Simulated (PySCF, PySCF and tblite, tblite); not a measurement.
# C9H10O: conformers and averaged spectra, part 2 of 2

PySCF and tblite. Atoms count from 0. The steps go on from the part before.

## 5. Shieldings, conformer 2: B3LYP/pcSseg-1 in methanol

What the job is given:

```
{"job": {"xc": "B3LYP", "basis": "pcSseg-1", "solvent": "methanol", "kind": "nmr", "pop": false}, "charge": 0, "multiplicity": 1}
C      3.396071     0.125726     0.202173
C      2.372977     0.638530    -0.472830
C      0.955549     0.356953    -0.238865
C      0.033697     1.398473    -0.337987
C     -1.309311     1.200984    -0.098605
C     -1.786558    -0.064352     0.229095
C     -3.246884    -0.292025     0.472189
C     -0.887723    -1.115111     0.293176
C      0.470050    -0.922771     0.064624
O      1.268649    -2.021197     0.112488
H      3.269297    -0.538199     1.042817
H      4.412117     0.399623    -0.027944
H      2.566946     1.364803    -1.253738
H      0.395646     2.385951    -0.587106
H     -1.995952     2.031794    -0.167697
H     -3.697619     0.573405     0.952901
H     -3.761200    -0.454900    -0.475557
H     -3.404032    -1.167586     1.096903
H     -1.222373    -2.115141     0.522813
H      2.165505    -1.774281    -0.152607
```

Log:

```text
coarse grid: 17064 points
cycle   1  E = -423.9566901096  dE =  1.653e+00  |g| = 7.158e-01  |ddm| = 4.470e+00
cycle   2  E = -423.8980497769  dE =  5.864e-02  |g| = 9.326e-01  |ddm| = 1.564e+00
cycle   3  E = -424.0598261330  dE = -1.618e-01  |g| = 1.440e-01  |ddm| = 9.618e-01
cycle   4  E = -424.0641771094  dE = -4.351e-03  |g| = 3.219e-02  |ddm| = 1.594e-01
cycle   5  E = -424.0643834780  dE = -2.064e-04  |g| = 1.456e-02  |ddm| = 4.177e-02
cycle   6  E = -424.0644322818  dE = -4.880e-05  |g| = 3.730e-03  |ddm| = 1.466e-02
cycle   7  E = -424.0644354476  dE = -3.166e-06  |g| = 1.212e-03  |ddm| = 4.034e-03
final grid: 165800 points
cycle   8  E = -424.1550084924  dE = -5.092e-05  |g| = 6.909e-03  |ddm| = 4.623e-02
cycle   9  E = -424.1550021949  dE =  6.298e-06  |g| = 8.765e-03  |ddm| = 1.444e-02
cycle  10  E = -424.1550200788  dE = -1.788e-05  |g| = 1.589e-03  |ddm| = 8.755e-03
cycle  11  E = -424.1550206006  dE = -5.218e-07  |g| = 1.386e-04  |ddm| = 1.475e-03
cycle  12  E = -424.1550206017  dE = -1.132e-09  |g| = 1.232e-04  |ddm| = 2.390e-04
cycle  13  E = -424.1550206054  dE = -3.707e-09  |g| = 2.226e-05  |ddm| = 1.254e-04
cycle  14  E = -424.1550206055  dE = -1.055e-10  |g| = 8.586e-06  |ddm| = 2.682e-05
converged SCF energy = -424.1550206055

GIAO shielding tensors (ppm)
atom      isotropic    diamagn.    paramagn.     s11        s22        s33       span
  0 C       59.805     256.874    -197.069    -50.644     68.216    161.843    212.487
  1 C       35.935     252.846    -216.911    -81.707     45.686    143.827    225.534
  2 C       55.551     264.228    -208.677    -13.053     22.404    157.301    170.354
  3 C       45.348     253.387    -208.039    -56.800     33.539    159.306    216.106
  4 C       55.967     253.399    -197.432    -45.655     53.094    160.462    206.116
  5 C       33.851     262.240    -228.389    -66.005     -0.562    168.121    234.126
  6 C      158.384     243.552     -85.167    137.599    151.969    185.585     47.986
  7 C       61.103     253.865    -192.762    -22.229     57.322    148.216    170.445
  8 C       19.397     252.413    -233.016    -62.067      5.233    115.025    177.093
  9 O      216.578     391.817    -175.239    147.117    178.782    323.834    176.717
 10 H       26.107      33.585      -7.478     22.603     24.853     30.865      8.262
 11 H       26.016      27.749      -1.733     23.314     25.444     29.289      5.975
 12 H       24.703      30.734      -6.030     22.138     24.117     27.855      5.718
 13 H       24.478      33.357      -8.880     20.941     24.182     28.311      7.370
 14 H       24.762      33.390      -8.628     21.271     24.621     28.393      7.122
 15 H       29.355      27.727       1.627     24.573     28.646     34.846     10.273
 16 H       29.014      26.997       2.018     25.825     26.266     34.952      9.127
 17 H       29.510      28.293       1.216     24.531     29.251     34.748     10.217
 18 H       24.720      33.708      -8.988     20.934     23.800     29.427      8.494
 19 H       25.373      34.907      -9.534     14.652     25.492     35.975     21.324
```

It took 61 s on 1 thread of Arm Neoverse N1, shared host; peak memory 1.1 GiB.

In short: HOMO -6.14 eV, LUMO -1.00 eV; dipole 1.39 D.

## 6. Shieldings, conformer 3: B3LYP/pcSseg-1 in methanol

What the job is given:

```
{"job": {"xc": "B3LYP", "basis": "pcSseg-1", "solvent": "methanol", "kind": "nmr", "pop": false}, "charge": 0, "multiplicity": 1}
C     -3.369834    -0.659255    -0.142134
C     -2.458409     0.118129     0.427756
C     -1.019135     0.051825     0.178135
C     -0.397326    -1.155433    -0.137600
C      0.963739    -1.235560    -0.343249
C      1.761865    -0.101047    -0.240993
C      3.245008    -0.180795    -0.433762
C      1.157892     1.106807     0.066153
C     -0.212584     1.196016     0.273530
O     -0.717223     2.432219     0.539013
H     -3.107802    -1.399179    -0.878893
H     -4.415372    -0.575230     0.100359
H     -2.787592     0.857554     1.152640
H     -1.000313    -2.048835    -0.198444
H      1.415047    -2.188004    -0.579519
H      3.738185    -0.314692     0.529673
H      3.508888    -1.023859    -1.067764
H      3.626766     0.734022    -0.880751
H      1.740345     2.011784     0.146397
H     -1.677294     2.384211     0.621874
```

Log:

```text
coarse grid: 17064 points
cycle   1  E = -423.9542259914  dE =  1.653e+00  |g| = 7.221e-01  |ddm| = 4.495e+00
cycle   2  E = -423.8920112656  dE =  6.221e-02  |g| = 9.445e-01  |ddm| = 1.636e+00
cycle   3  E = -424.0599223864  dE = -1.679e-01  |g| = 1.440e-01  |ddm| = 1.005e+00
cycle   4  E = -424.0643232311  dE = -4.401e-03  |g| = 3.337e-02  |ddm| = 1.649e-01
cycle   5  E = -424.0645450324  dE = -2.218e-04  |g| = 1.551e-02  |ddm| = 4.397e-02
cycle   6  E = -424.0646015320  dE = -5.650e-05  |g| = 3.498e-03  |ddm| = 1.508e-02
cycle   7  E = -424.0646042117  dE = -2.680e-06  |g| = 1.260e-03  |ddm| = 3.825e-03
final grid: 165800 points
cycle   8  E = -424.1553946288  dE = -5.447e-05  |g| = 7.039e-03  |ddm| = 5.226e-02
cycle   9  E = -424.1553884431  dE =  6.186e-06  |g| = 8.781e-03  |ddm| = 1.479e-02
cycle  10  E = -424.1554067504  dE = -1.831e-05  |g| = 1.612e-03  |ddm| = 8.866e-03
cycle  11  E = -424.1554073094  dE = -5.589e-07  |g| = 1.583e-04  |ddm| = 1.530e-03
cycle  12  E = -424.1554073113  dE = -1.945e-09  |g| = 1.344e-04  |ddm| = 2.619e-04
cycle  13  E = -424.1554073157  dE = -4.348e-09  |g| = 2.288e-05  |ddm| = 1.346e-04
cycle  14  E = -424.1554073158  dE = -1.037e-10  |g| = 8.981e-06  |ddm| = 2.821e-05
converged SCF energy = -424.1554073158

GIAO shielding tensors (ppm)
atom      isotropic    diamagn.    paramagn.     s11        s22        s33       span
  0 C       59.180     254.400    -195.220    -47.966     61.444    164.062    212.027
  1 C       43.777     253.835    -210.057    -78.165     50.314    159.184    237.349
  2 C       55.036     264.432    -209.396    -11.969     17.823    159.255    171.224
  3 C       48.341     254.283    -205.942    -54.744     36.883    162.884    217.629
  4 C       55.460     253.890    -198.430    -45.722     53.894    158.208    203.930
  5 C       32.929     262.449    -229.521    -69.484      0.387    167.883    237.366
  6 C      158.329     243.636     -85.307    137.512    151.938    185.537     48.025
  7 C       61.734     253.918    -192.184    -20.565     56.559    149.207    169.772
  8 C       19.251     252.930    -233.679    -65.776     10.663    112.866    178.642
  9 O      218.276     389.783    -171.507    159.188    212.675    282.964    123.775
 10 H       25.812      33.320      -7.509     22.554     24.568     30.312      7.757
 11 H       26.139      27.299      -1.160     24.016     24.727     29.674      5.658
 12 H       24.683      31.575      -6.892     21.718     23.163     29.169      7.451
 13 H       24.160      34.895     -10.735     20.170     23.816     28.494      8.323
 14 H       24.770      33.924      -9.155     21.170     24.683     28.457      7.287
 15 H       29.032      27.135       1.897     25.682     26.419     34.994      9.312
 16 H       29.469      28.248       1.221     24.638     28.915     34.854     10.216
 17 H       29.381      27.916       1.465     24.453     28.989     34.701     10.248
 18 H       24.783      33.445      -8.662     20.893     23.939     29.518      8.626
 19 H       26.098      33.704      -7.606     16.009     26.501     35.784     19.774
```

It took 62 s on 1 thread of Arm Neoverse N1, shared host; peak memory 1.1 GiB.

This run: HOMO -6.11 eV, LUMO -1.06 eV; dipole 1.16 D.

## 7. Shieldings, conformer 4: B3LYP/pcSseg-1 in methanol

What the job is given:

```
{"job": {"xc": "B3LYP", "basis": "pcSseg-1", "solvent": "methanol", "kind": "nmr", "pop": false}, "charge": 0, "multiplicity": 1}
C     -3.503742     0.046165    -0.088053
C     -2.435625     0.284958    -0.840515
C     -1.032856     0.160537    -0.471940
C     -0.070943     0.468750    -1.436565
C      1.282716     0.385948    -1.188145
C      1.741561    -0.015846     0.059791
C      3.207531    -0.134805     0.342781
C      0.802348    -0.326831     1.030566
C     -0.563273    -0.246358     0.789242
O     -1.440285    -0.562655     1.781925
H     -3.432445    -0.282989     0.931302
H     -4.497169     0.177806    -0.484524
H     -2.583695     0.615764    -1.862614
H     -0.408335     0.785237    -2.413373
H      1.990364     0.635740    -1.964813
H      3.571869    -1.108653     0.013341
H      3.766489     0.629440    -0.192451
H      3.409961    -0.040569     1.407132
H      1.137612    -0.642228     2.012159
H     -0.947232    -0.818731     2.571721
```

Log:

```text
coarse grid: 17064 points
cycle   1  E = -423.9565375669  dE =  1.650e+00  |g| = 7.160e-01  |ddm| = 4.523e+00
cycle   2  E = -423.8977477705  dE =  5.879e-02  |g| = 9.311e-01  |ddm| = 1.525e+00
cycle   3  E = -424.0617215305  dE = -1.640e-01  |g| = 1.422e-01  |ddm| = 8.758e-01
cycle   4  E = -424.0658738448  dE = -4.152e-03  |g| = 3.007e-02  |ddm| = 1.448e-01
cycle   5  E = -424.0660645381  dE = -1.907e-04  |g| = 1.074e-02  |ddm| = 3.619e-02
cycle   6  E = -424.0660892996  dE = -2.476e-05  |g| = 3.062e-03  |ddm| = 1.059e-02
cycle   7  E = -424.0660913316  dE = -2.032e-06  |g| = 8.234e-04  |ddm| = 2.997e-03
final grid: 165800 points
cycle   8  E = -424.1568780329  dE = -4.876e-05  |g| = 6.545e-03  |ddm| = 5.222e-02
cycle   9  E = -424.1568754327  dE =  2.600e-06  |g| = 7.378e-03  |ddm| = 1.388e-02
cycle  10  E = -424.1568889255  dE = -1.349e-05  |g| = 1.492e-03  |ddm| = 7.748e-03
cycle  11  E = -424.1568893855  dE = -4.600e-07  |g| = 1.340e-04  |ddm| = 1.394e-03
cycle  12  E = -424.1568893879  dE = -2.436e-09  |g| = 8.780e-05  |ddm| = 2.015e-04
cycle  13  E = -424.1568893897  dE = -1.755e-09  |g| = 2.553e-05  |ddm| = 9.214e-05
cycle  14  E = -424.1568893898  dE = -1.436e-10  |g| = 6.570e-06  |ddm| = 2.642e-05
converged SCF energy = -424.1568893898

GIAO shielding tensors (ppm)
atom      isotropic    diamagn.    paramagn.     s11        s22        s33       span
  0 C       59.660     253.830    -194.169    -46.233     63.479    161.736    207.969
  1 C       37.562     246.931    -209.370    -74.554     52.938    134.301    208.855
  2 C       56.796     258.804    -202.008     -8.551     12.058    166.882    175.434
  3 C       42.752     252.933    -210.181    -57.218     34.028    151.447    208.665
  4 C       55.332     253.093    -197.761    -46.706     52.955    159.748    206.454
  5 C       34.224     262.948    -228.724    -66.769      1.610    167.831    234.600
  6 C      158.639     243.801     -85.162    138.202    152.147    185.567     47.365
  7 C       59.392     258.691    -199.300    -22.559     65.427    135.306    157.864
  8 C       16.911     254.191    -237.280    -62.622      5.818    107.536    170.157
  9 O      203.494     391.860    -188.366    147.896    229.804    232.781     84.885
 10 H       25.225      33.136      -7.911     21.328     24.195     30.152      8.824
 11 H       26.213      26.391      -0.178     24.514     24.899     29.226      4.712
 12 H       24.909      30.974      -6.065     21.678     24.115     28.934      7.256
 13 H       24.433      33.556      -9.123     20.880     24.253     28.167      7.287
 14 H       24.758      33.339      -8.580     21.228     24.596     28.451      7.223
 15 H       29.054      27.324       1.730     25.870     26.262     35.031      9.160
 16 H       29.373      27.857       1.516     24.545     28.673     34.902     10.357
 17 H       29.542      28.589       0.954     24.550     29.322     34.756     10.206
 18 H       24.875      35.211     -10.336     20.941     23.924     29.759      8.818
 19 H       26.052      33.264      -7.211     18.043     25.032     35.083     17.039
```

Run time: 65 s. Hardware: 1 thread of Arm Neoverse N1, shared host; peak memory 1.1 GiB.

This run: HOMO -6.02 eV, LUMO -0.98 eV; dipole 2.92 D.

## 8. Averages: properties at B3LYP/pcSseg-1 in methanol

What the job is given:

```
{"job": {"study": "conf", "smiles": "C=Cc1ccc(C)cc1O", "search": {"seed": 4277, "n_embed": 90, "ff_keep": 18, "window": 3.0, "nmax": 9, "temps": [180, 230, 298.15, 330, 400], "t_ref": 298.15, "order": 0.002}, "level": {"nmr": {"xc": "B3LYP", "basis": "pcSseg-1", "solvent": "methanol"}}, "kind": "conf"}, "charge": 0, "multiplicity": 1}
C      3.453873     0.800707     0.100698
C      2.540810    -0.125617     0.367840
C      1.102986    -0.012415     0.168230
C      0.472097     1.158664    -0.245646
C     -0.895260     1.225082    -0.421905
C     -1.693932     0.112883    -0.188725
C     -3.181403     0.176671    -0.353337
C     -1.082039    -1.061221     0.226628
C      0.290794    -1.135285     0.406784
O      0.878369    -2.296298     0.814225
H      3.208896     1.765274    -0.310248
H      4.499109     0.620649     0.284376
H      2.855890    -1.079109     0.769385
H      1.068199     2.038609    -0.429346
H     -1.350113     2.150470    -0.743806
H     -3.653013     0.397878     0.604948
H     -3.459612     0.959468    -1.054552
H     -3.575036    -0.773152    -0.708923
H     -1.686587    -1.940814     0.414692
H      0.200823    -2.971766     0.936841
```

Log:

```text
conformer  sym    E(xTB)   E(DFT)   G(298.15 K)  weight  dipole/D
    1     C1      0.000    0.000    0.000   0.5210    2.877
    2     C1      0.413    1.268    1.023   0.0926    1.388
    3     C1      0.718    1.205    0.665   0.1695    1.159
    4     C1      0.765    0.364    0.519   0.2168    2.920

mean shielding (ppm) by class
class atoms           180 K      230 K   298.15 K      330 K      400 K
  0 C  0             65.339     64.539     63.709     63.409     62.897
  1 C  1             43.235     42.763      42.31     42.153     41.892
  2 C  2             56.729     56.599     56.439     56.377     56.264
  3 C  3             50.201     49.583     49.009     48.816     48.502
  4 C  4             55.486     55.492     55.505     55.511     55.523
  5 C  5             33.325     33.363     33.388     33.394     33.402
  6 C  6            158.451    158.451    158.446    158.444    158.438
  7 C  7             60.744     60.746     60.782     60.802     60.844
  8 C  8               19.0     18.926     18.889     18.884     18.885
  9 O  9            212.762    212.748    212.962    213.088     213.36
 10 H  10            25.644     25.648     25.664     25.672      25.69
 11 H  11            26.274     26.255     26.233     26.225      26.21
 12 H  12            24.568     24.596      24.62     24.628     24.641
 13 H  13            24.011     24.054     24.098     24.113     24.139
 14 H  14            24.773     24.772     24.771      24.77      24.77
 15 H  15,16,17      29.335     29.331     29.326     29.324     29.321
 16 H  18            24.867     24.858     24.847     24.842     24.834
 17 H  19            26.307     26.254     26.193      26.17     26.129
```

Hardware: 1 thread of Arm Neoverse N1, shared host.

The search (ETKDG and KDG, MMFF94s, GFN2-xTB) embedded 90 structures, kept 4 distinct ones after the force field and 4 after xTB; 4 were carried on (window 3.0 kcal/mol at the search's own energies). Energies: B3LYP/pcSseg-1 in methanol with D3(BJ).

The conformers at 298 K:

```csv
no.,group,mirror pair,ΔE xTB,ΔE DFT,ΔG,weight (%),μ (D),C0–C1–C2–C3 (°),C2–C8–O9–H19 (°),"A, B, C (GHz)"
1,C1,no,0.00,0.00,0.00,52.1,2.88,-5,180,"2.55, 0.98, 0.71"
2,C1,yes,0.41,1.27,1.02,9.3,1.39,141,-4,"2.94, 0.94, 0.73"
3,C1,yes,0.72,1.21,0.67,16.9,1.16,-32,-1,"2.55, 0.98, 0.72"
4,C1,no,0.77,0.36,0.52,21.7,2.92,-180,180,"2.98, 0.94, 0.72"
```

Energies in kcal/mol. ΔG holds xTB vibrations and rotation, symmetry numbers and mirror pairs.

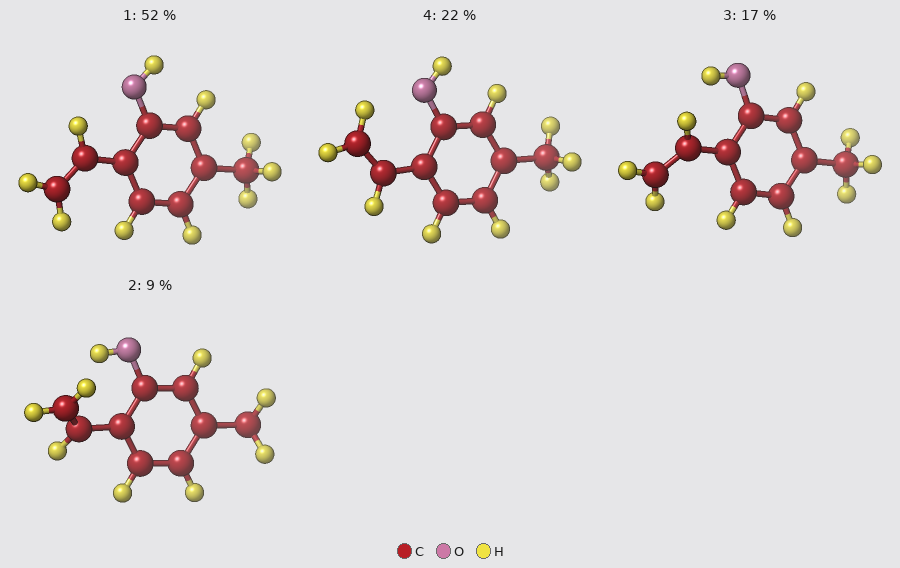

The conformers with their weights.

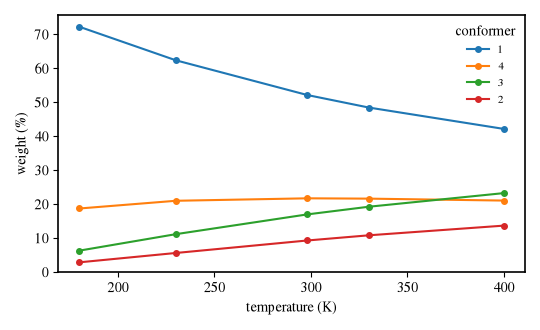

Weights against temperature.

How the weights hang on the way they are made:

```
                                  scheme    1   4   3   2  mean μ (D)
                         DFT free energy   52  22  17   9        2.46
            DFT energy, symmetry counted   49  27  13  12        2.50
                        DFT energy alone   56  30   7   7        2.67
            xTB energy, symmetry counted   35  10  21  35        2.01
                         xTB free energy   37   8  27  28        2.00
                   lowest conformer only  100   0   0   0        2.88
                           equal weights   25  25  25  25        2.09
conformers found from three starts alone   57  24  19   0        2.57
```

Shifts against references run at the same level (13C TMS 182.8, 1H TMS 31.81 ppm of shielding), by class of atoms, at 298 K:

```
        atoms                                      environment      no. 1      no. 4      no. 3    average
           C8                   aromatic carbon bearing oxygen      163.3      165.9      163.6      163.9
           C5                      substituted aromatic carbon      149.7      148.6      149.9      149.4
           C1                                        alkene CH      137.9      145.3      139.0      140.5
           C3                                      aromatic CH      130.3      140.1      134.5      133.8
           C4                                      aromatic CH      127.3      127.5      127.4      127.3
           C2                      substituted aromatic carbon      125.9      126.0      127.8      126.4
           C7                                      aromatic CH      121.8      123.4      121.1      122.0
           C0                             terminal =CH2 carbon      115.3      123.2      123.6      119.1
           C6                methyl carbon on an aromatic ring       24.4       24.2       24.5       24.4
          H13                       hydrogen on an aromatic CH       7.94       7.38       7.65       7.71
          H12                         hydrogen on an alkene CH       7.34       6.90       7.13       7.19
          H14                       hydrogen on an aromatic CH       7.03       7.05       7.04       7.04
          H18                       hydrogen on an aromatic CH       6.93       6.93       7.03       6.96
          H10               hydrogen on a terminal =CH2 carbon       6.09       6.58       6.00       6.14
          H19                 hydrogen on a phenol-type oxygen       5.38       5.76       5.71       5.62
          H11               hydrogen on a terminal =CH2 carbon       5.50       5.60       5.67       5.58
H15, H16, H17  hydrogen on a methyl carbon on an aromatic ring       2.47       2.49       2.52       2.48
           O9                               phenol-type oxygen  214.5 (σ)  203.5 (σ)  218.3 (σ)  213.0 (σ)
```

Effective distances for nuclear Overhauser effects, ⟨r⁻⁶⟩^(−1/6) over all pairs of two classes (Å): H10···H11 1.83; H18···H19 2.30; H10···H13 2.33; H11···H12 2.41; H13···H14 2.44; H12···H19 2.57; H12···H13 2.75; H14···H15 2.82.

## 9. Outcome

What follows sums up all 2 parts.

| quantity | value |
| --- | --- |
| conformers | 4; the first in weight is no. 1 (C1), 52 % at 298 K |
| root-mean-square dipole | 2.56 D |
| averaged 13C shifts (B3LYP/pcSseg-1 in methanol) | 163.9, 149.4, 140.5, 133.8, 127.3, 126.4, 122.0, 119.1, 24.4 ppm |
| averaged 1H shifts (B3LYP/pcSseg-1 in methanol) | 7.71, 7.19, 7.04, 6.96, 6.14, 5.62, 5.58, 2.48 ppm |

What this shows: At 298 K conformer 1 holds 52 % of the ensemble (72 % at 180 K, 42 % at 400 K). Among conformers over 5 %, H19 differs by 1.05 ppm, while the average moves by 0.18 ppm from 180 to 400 K. Protons on O, N, S or Se exchange and bind to solvent, so their values hold for the lone molecule only.
